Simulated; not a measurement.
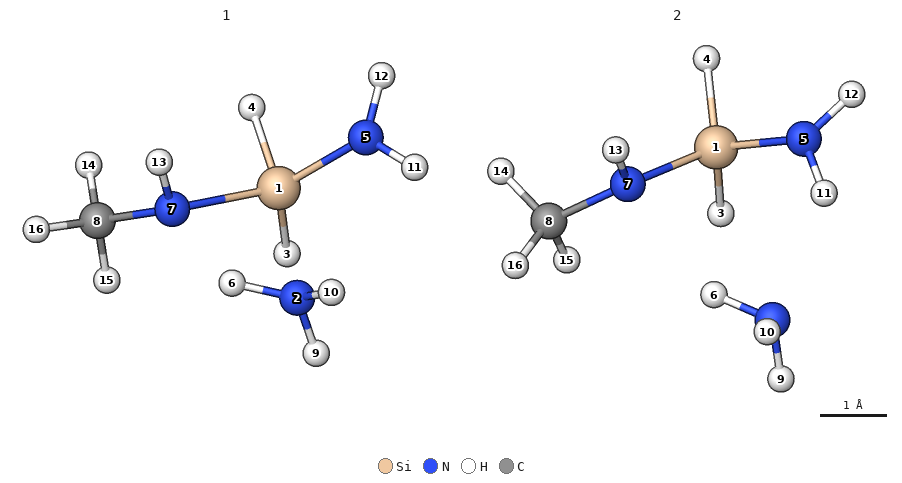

Two geometries of CH11N3Si (started from a transition state, displaced along its imaginary mode), drawn at one scale. One is the start of a relaxation, the other its converged end. Style: ball-and-stick. Shown at a tilt.

These are results of an electronic-structure code, RKS PBE0-D4/def2-TZVP, not measurements. Settings: force threshold 0.005 eV/Å; at most 200 steps.

Question: Which of the two is the end point?

Answer: Structure 2 is the relaxed one. The atom that moves furthest after the best rigid fit is H10 (0.99 Å). By element the largest moves are H 0.99 Å, N 0.80 Å, Si 0.80 Å, C 0.05 Å. Among the contacts that change: Si1–N2 2.100 → 3.608 Å, Si1–H6 2.077 → 3.007 Å, H6–N7 1.528 → 2.382 Å, Si1–N7 1.838 → 1.728 Å. Bond angles that change, for instance: H4–Si1–N7 97.6° → 116.4°, N5–Si1–N7 122.7° → 107.2°, H6–N2–H9 119.5° → 107.7°. Over 21 accepted moves (25 points after the start) the energy falls by 22.8 kcal/mol. Largest force component: 3.3 eV/Å at the start, 0.0043 eV/Å at the end. The line search rejected the trial steps at points 10, 14, 16, 19 of the run, counted from 0.

The PBE0-D4/def2-TZVP run behind this (16 atoms in its input) needed 55 s of wall time on 8 threads of Arm Neoverse V2. Command: `dft run in.yaml --threads 8 --pin off --events-out ev --progress --plain --max-ram 19148MiB`. The host was shared with other jobs. The program was a development build.
